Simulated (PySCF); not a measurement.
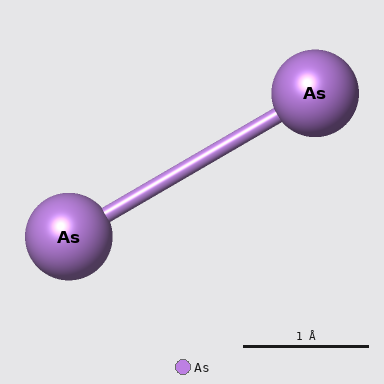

A diatomic species, drawn at its MP2/3-21G bond length. Charge 0, singlet. Program: PySCF 2.14.0; non-relativistic.

Give the equilibrium distance, the harmonic wavenumber and the dissociation energy to ground-configuration atoms with BP86/3-21G; CCSD(T)/3-21G; CCSD/3-21G; M06/3-21G; MP2/3-21G; PBE/3-21G; PBE0/3-21G; TPSSh/3-21G; r2SCAN/3-21G.

The species is As2.

```csv
level,r_e (Å),ω_e (cm⁻¹),D_e (eV)
BP86/3-21G,2.182,383,3.86
CCSD(T)/3-21G,2.227,340,2.34
CCSD/3-21G,2.215,353,2.20
M06/3-21G,2.142,413,3.22
MP2/3-21G,2.283,286,2.53
PBE/3-21G,2.183,383,3.76
PBE0/3-21G,2.154,409,3.06
TPSSh/3-21G,2.165,398,3.13
r2SCAN/3-21G,2.163,400,3.36
```

The run warned: spin symmetry breaks on the stretched side.
